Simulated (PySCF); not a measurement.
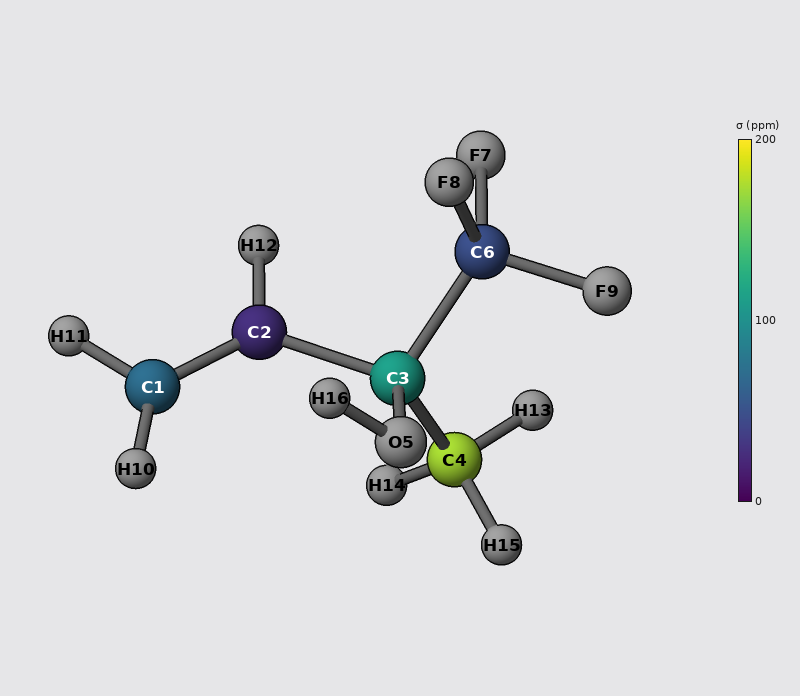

Atoms are coloured by their isotropic NMR shieldings (C only, the others grey). Geometry: a frame of a GFN2-xTB molecular-dynamics simulation, not a minimum. Properties computed with GIAO PBE0/pcSseg-1 NMR shielding, non-relativistic, gas phase (PySCF 2.14.0).

Q: Which C atom is the most shielded (lowest chemical shift)?

A: C4 (173.8 ppm).

Q: Which C atom is the least shielded (highest chemical shift)?

A: C2 (28.0 ppm).

Q: How wide is the range of C shifts?

A: 145.8 ppm.

List the isotropic NMR shieldings of the C atoms.

```json
{"atom": "C1", "σ (ppm)": "71.4"}
{"atom": "C2", "σ (ppm)": "28.0"}
{"atom": "C3", "σ (ppm)": "111.9"}
{"atom": "C4", "σ (ppm)": "173.8"}
{"atom": "C6", "σ (ppm)": "48.9"}
```

Run time: the PBE0/pcSseg-1 NMR shielding run behind this (16 atoms in its input) took 65 s on one thread (processor not recorded).
